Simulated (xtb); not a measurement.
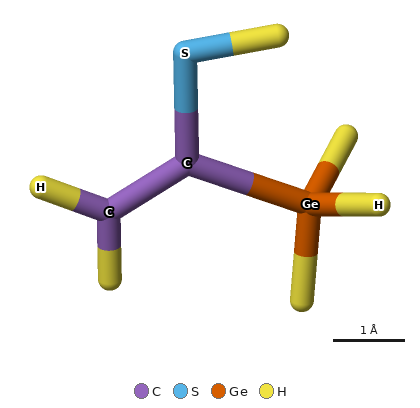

Figure 1. The structure as given in the input (stick view, seen at a tilt). Sticks mark near contacts. Bond lengths as drawn: C–C 1.33 Å, C–Ge 1.95 Å, C–H 1.08 Å, C–S 1.77 Å, Ge–H 1.49 to 1.50 Å and H–S 1.34 Å.

Geometry relaxation of C2H6GeS (part 1 of 2)

- system: C2H6GeS, SMILES C=[C](S)[GeH3]
- method: GFN2-xTB, ALPB solvent aniline (xtb 6.7.1 later snapshot)

The geometry comes from this level: GFN2-xTB.

### Log
```
* xtb version 6.7.1
   ID    Z sym.   atoms
    1    6 C      1, 2
    2   16 S      3
    3   32 Ge     4
    4    1 H      5-10

           -------------------------------------------------
          |                Calculation Setup                |
           -------------------------------------------------

          program call               : xtb struc.xyz --uhf 0 -o --alpb aniline
          coordinate file            : struc.xyz
          omp threads                :                     1

           -------------------------------------------------
          |                 G F N 2 - x T B                 |
           -------------------------------------------------

      * Hamiltonian:
        H0-scaling (s, p, d)           1.850000    2.230000    2.230000
        zeta-weighting                 0.500000
      * Dispersion:
        s8                             2.700000
        a1                             0.520000
        a2                             5.000000
        s9                             5.000000
      * Repulsion:
        kExp                           1.500000    1.000000
        rExp                           1.000000
      * Coulomb:
        alpha                          2.000000
        third order                    shell-resolved
        anisotropic                    true
        a3                             3.000000
        a5                             4.000000
        cn-shift                       1.200000
        cn-exp                         4.000000
        max-rad                        5.000000

      * Solvation model:               ALPB
        Solvent                        aniline
        Parameter file                 internal GFN2-xTB/ALPB
        Dielectric constant                6.8882E+00
        Reference state                gsolv [1 M gas/solution]
        Free energy shift                  2.9724E-03 Eh       1.8652E+00 kcal/mol
        Temperature                        2.9815E+02 K
        Density                            1.0200E+00 kg/L
        Solvent mass                       9.3130E+01 g/mol
        Interaction kernel             P16
        Born radius scaling (c1)           1.4855E+00
        Born radii integrator          GBOBC
        Born offset                        0.0000E+00 a0       0.0000E+00 AA
        H-bond correction              true
        Ion screening                  false
        Surface tension                    1.0000E-05 Eh       1.5569E+01 dyn/cm
        Grid points                               230 per atom

          ...................................................
          :                      SETUP                      :
          :.................................................:
          :  # basis functions                  34          :
          :  # atomic orbitals                  32          :
          :  # shells                           16          :
          :  # electrons                        24          :
          :  max. iterations                   250          :
          :  Hamiltonian                  GFN2-xTB          :
          :  restarted?                      false          :
          :  GBSA solvation                   true          :
          :  PC potential                    false          :
          :  electronic temp.          300.0000000     K    :
          :  accuracy                    1.0000000          :
          :  -> integral cutoff          0.2500000E+02      :
          :  -> integral neglect         0.1000000E-07      :
          :  -> SCF convergence          0.1000000E-05 Eh   :
          :  -> wf. convergence          0.1000000E-03 e    :
          :  Broyden damping             0.4000000          :
          :  net charge                          0          :
          :  unpaired electrons                  0          :
          ...................................................

 iter      E             dE          RMSdq      gap      omega  full diag
   1    -12.5538058 -0.125538E+02  0.442E+00    4.37       0.0  T
   2    -12.5745830 -0.207772E-01  0.547E+00    3.90       1.0  T
   3    -12.5961531 -0.215701E-01  0.385E+00    3.94       1.0  T
   4    -12.5937325  0.242061E-02  0.183E+00    3.94       1.0  T
   5    -12.6006650 -0.693248E-02  0.476E-01    3.95       1.0  T
   6    -12.6009955 -0.330555E-03  0.170E-01    3.95       1.0  T
   7    -12.6011088 -0.113246E-03  0.394E-02    3.96       1.0  T
   8    -12.6011094 -0.576901E-06  0.922E-03    3.96       3.4  T
   9    -12.6011095 -0.841368E-07  0.487E-03    3.96       6.5  T
  10    -12.6011095 -0.159618E-07  0.175E-03    3.96      18.0  T
  11    -12.6011095 -0.416467E-10  0.663E-04    3.96      47.7  T
  12    -12.6011095 -0.100653E-08  0.104E-04    3.96     303.0  T

   *** convergence criteria satisfied after 12 iterations ***

         #    Occupation            Energy/Eh            Energy/eV
      -------------------------------------------------------------
         1        2.0000           -0.7227540             -19.6671
       ...           ...                  ...                  ...
         6        2.0000           -0.4917673             -13.3817
         7        2.0000           -0.4694889             -12.7754
         8        2.0000           -0.4620229             -12.5723
         9        2.0000           -0.4485666             -12.2061
        10        2.0000           -0.4377100             -11.9107
        11        2.0000           -0.4199822             -11.4283
        12        2.0000           -0.3771059             -10.2616 (HOMO)
        13                         -0.2317392              -6.3059 (LUMO)
        14                         -0.2108867              -5.7385
        15                         -0.1476861              -4.0187
        16                         -0.1194012              -3.2491
        17                         -0.1170557              -3.1852
       ...                                ...                  ...
        32                          1.2229514              33.2782
      -------------------------------------------------------------
                  HL-Gap            0.1453667 Eh            3.9556 eV
             Fermi-level           -0.3044225 Eh           -8.2838 eV

 SCC (total)                   0 d,  0 h,  0 min,  0.005 sec
 SCC setup                      ...        0 min,  0.000 sec (  4.251%)
 Dispersion                     ...        0 min,  0.000 sec (  0.851%)
 classical contributions        ...        0 min,  0.000 sec (  0.152%)
 integral evaluation            ...        0 min,  0.001 sec ( 13.655%)
 iterations                     ...        0 min,  0.003 sec ( 55.415%)
 molecular gradient             ...        0 min,  0.001 sec ( 24.077%)
 printout                       ...        0 min,  0.000 sec (  1.375%)

         :::::::::::::::::::::::::::::::::::::::::::::::::::::
         ::                     SUMMARY                     ::
         :::::::::::::::::::::::::::::::::::::::::::::::::::::
         :: total energy             -12.467076508573 Eh    ::
         :: w/o Gsasa/hb/shift       -12.459338527301 Eh    ::
         :: gradient norm              0.004171877269 Eh/a0 ::
         :: HOMO-LUMO gap              3.955628572303 eV    ::
         ::.................................................::
         :: SCC energy               -12.601101887022 Eh    ::
         :: -> isotropic ES            0.004902613292 Eh    ::
         :: -> anisotropic ES          0.000949008186 Eh    ::
         :: -> anisotropic XC          0.007083132565 Eh    ::
         :: -> dispersion             -0.006431560016 Eh    ::
         :: -> Gsolv                  -0.009458955835 Eh    ::
         ::    -> Gelec               -0.001720974563 Eh    ::
         ::    -> Gsasa               -0.009784988639 Eh    ::
         ::    -> Ghb                 -0.000925411547 Eh    ::
         ::    -> Gshift               0.002972418914 Eh    ::
         :: repulsion energy           0.134025378448 Eh    ::
         :: add. restraining           0.000000000000 Eh    ::
         :: total charge               0.000000000000 e     ::
         :::::::::::::::::::::::::::::::::::::::::::::::::::::

      -----------------------------------------------------------
     |                   =====================                   |
     |                        A N C O P T                        |
     |                   =====================                   |
     |               Approximate Normal Coordinate               |
     |                Rational Function Optimizer                |
      -----------------------------------------------------------

          ...................................................
          :                      SETUP                      :
          :.................................................:
          :   optimization level            normal          :
          :   max. optcycles                   200          :
          :   ANC micro-cycles                  20          :
          :   degrees of freedom                24          :
          :.................................................:
          :   RF solver                   davidson          :
          :   write xtbopt.log                true          :
          :   linear?                        false          :
          :   energy convergence         0.5000000E-05 Eh   :
          :   grad. convergence          0.1000000E-02 Eh/α :
          :   maximum RF displ.          1.0000000          :
          :   Hlow (freq-cutoff)         0.1000000E-01      :
          :   Hmax (freq-cutoff)         5.0000000          :
          :   S6 in model hess.         20.0000000          :
          ...................................................

generating ANC from exact Hessian ...
Using Lindh-Hessian (1995)
 Shifting diagonal of input Hessian by    8.9635880738557459E-003
 Lowest  eigenvalues of input Hessian
    0.000000    0.000000    0.000000    0.000000    0.000000    0.000000
    0.010000    0.013556    0.013782    0.015108    0.019848    0.020802
    0.020924    0.027503    0.030538    0.033430    0.044236    0.053054
 Highest eigenvalues
    0.541541    0.638470    0.844179    0.997498    1.362409    1.817020

........................................................................
.............................. CYCLE    1 ..............................
........................................................................

 iter      E             dE          RMSdq      gap      omega  full diag
   1    -12.6011095 -0.126011E+02  0.304E-05    3.96       0.0  T
   2    -12.6011095 -0.101252E-12  0.144E-05    3.96    2195.8  T
   3    -12.6011095  0.444089E-13  0.168E-05    3.96    1881.1  T
     SCC iter.                  ...        0 min,  0.001 sec
     gradient                   ...        0 min,  0.001 sec
 * total energy  :   -12.4670765 Eh     change       -0.3440803E-11 Eh
   gradient norm :     0.0041717 Eh/α   predicted     0.0000000E+00 (-100.00%)
   displ. norm   :     0.0364277 α      lambda       -0.5844195E-04
   maximum displ.:     0.0227057 α      in ANC's #7, #1, #5, ...

........................................................................
.............................. CYCLE    2 ..............................
........................................................................

 iter      E             dE          RMSdq      gap      omega  full diag
   1    -12.6010344 -0.126010E+02  0.132E-01    3.96       0.0  T
   2    -12.6010352 -0.811359E-06  0.702E-02    3.97       1.0  T
   3    -12.6010257  0.950004E-05  0.630E-02    3.96       1.0  T
   4    -12.6010378 -0.121112E-04  0.998E-03    3.96       3.2  T
   5    -12.6010378  0.458252E-07  0.762E-03    3.96       4.1  T
   6    -12.6010379 -0.662838E-07  0.487E-03    3.96       6.5  T
   7    -12.6010379 -0.344080E-07  0.133E-03    3.96      23.8  T
   8    -12.6010379 -0.198001E-08  0.180E-04    3.96     175.6  T
   9    -12.6010379 -0.184972E-10  0.391E-05    3.96     809.4  T
     SCC iter.                  ...        0 min,  0.002 sec
     gradient                   ...        0 min,  0.001 sec
 * total energy  :   -12.4671064 Eh     change       -0.2987422E-04 Eh
   gradient norm :     0.0020789 Eh/α   predicted    -0.2926097E-04 (  -2.05%)
   displ. norm   :     0.0205067 α      lambda       -0.1068821E-04
   maximum displ.:     0.0163741 α      in ANC's #1, #2, #7, ...

........................................................................
.............................. CYCLE    3 ..............................
........................................................................

 iter      E             dE          RMSdq      gap      omega  full diag
   1    -12.6011511 -0.126012E+02  0.332E-02    3.97       0.0  T
   2    -12.6011512 -0.721178E-07  0.183E-02    3.97       1.7  T
   3    -12.6011505  0.697750E-06  0.126E-02    3.96       2.5  T
   4    -12.6011514 -0.839241E-06  0.239E-03    3.96      13.2  T
   5    -12.6011514  0.855227E-10  0.125E-03    3.96      25.3  T
   6    -12.6011514 -0.292165E-08  0.445E-04    3.96      71.1  T
   7    -12.6011514 -0.418886E-09  0.238E-04    3.96     133.0  T
     SCC iter.                  ...        0 min,  0.001 sec
     gradient                   ...        0 min,  0.001 sec
 * total energy  :   -12.4671142 Eh     change       -0.7835284E-05 Eh
   gradient norm :     0.0009515 Eh/α   predicted    -0.5347135E-05 ( -31.76%)
   displ. norm   :     0.0385244 α      lambda       -0.6031840E-05
   maximum displ.:     0.0352973 α      in ANC's #1, #2, #5, ...

........................................................................
.............................. CYCLE    4 ..............................
........................................................................

 iter      E             dE          RMSdq      gap      omega  full diag
   1    -12.6012790 -0.126013E+02  0.454E-02    3.97       0.0  T
   2    -12.6012792 -0.201810E-06  0.243E-02    3.97       1.3  T
   3    -12.6012781  0.102121E-05  0.161E-02    3.97       2.0  T
   4    -12.6012794 -0.125277E-05  0.387E-03    3.97       8.2  T
   5    -12.6012794 -0.140423E-08  0.162E-03    3.97      19.5  T
   6    -12.6012794 -0.472845E-08  0.121E-03    3.97      26.2  T
   7    -12.6012794 -0.292946E-08  0.284E-04    3.97     111.5  T
   8    -12.6012794 -0.610356E-10  0.635E-05    3.97     497.8  T
     SCC iter.                  ...        0 min,  0.001 sec
     gradient                   ...        0 min,  0.001 sec
 * total energy  :   -12.4671188 Eh     change       -0.4613576E-05 Eh
   gradient norm :     0.0008324 Eh/α   predicted    -0.3016806E-05 ( -34.61%)
   displ. norm   :     0.0158787 α      lambda       -0.1733076E-05
   maximum displ.:     0.0153502 α      in ANC's #1, #5, #10, ...

   *** GEOMETRY OPTIMIZATION CONVERGED AFTER 4 ITERATIONS ***

------------------------------------------------------------------------
 total energy gain   :        -0.0000423 Eh       -0.0266 kcal/mol
 total RMSD          :         0.0242586 a0        0.0128 Å
 total power (kW/mol):        -0.0277798 (step)   -8.0508 (real)
------------------------------------------------------------------------

 ANCopt (total)                0 d,  0 h,  0 min,  0.014 sec
 optimizer setup                ...        0 min,  0.000 sec (  0.246%)
 model hessian                  ...        0 min,  0.000 sec (  3.038%)
 ANC generation                 ...        0 min,  0.000 sec (  0.760%)
 coordinate transformation      ...        0 min,  0.000 sec (  0.112%)
 single point calculation       ...        0 min,  0.012 sec ( 90.181%)
 optimization log               ...        0 min,  0.000 sec (  1.201%)
 hessian update                 ...        0 min,  0.000 sec (  0.104%)
 rational function              ...        0 min,  0.000 sec (  1.553%)

================
 final structure:
================
10
 xtb: 6.7.1
C           -0.79204259329155        1.25857561892320       -0.86086192641494
C            0.03867156411023        0.27714339090320       -0.53492403794464
S            1.28294324276925       -0.25078807517586       -1.68861729696726
Ge          -0.01104792587213       -0.67287856684362        1.17174262793599
H           -0.75371163073631        1.76876564665112       -1.81069177215436
H           -1.54924050697503        1.57855327207602       -0.16352887343097
H            1.81572124100083       -1.18750148730872       -0.90678070123705
H           -0.29474128145030       -2.12035406224216        0.92698185323511
H           -1.06557214005597       -0.07201530142642        2.03734076530440
H            1.32901003050097       -0.57950043555677        1.82934936167373

 Bond Distances (Angstroems)
```

Timing: the xtb run behind this (10 atoms in its input) took 0.04 s of wall time on one thread of Arm Neoverse V2. Command: `xtb struc.xyz --uhf 0 -o --alpb aniline | tee run.log`. The host was shared with other jobs, which can slow a run.
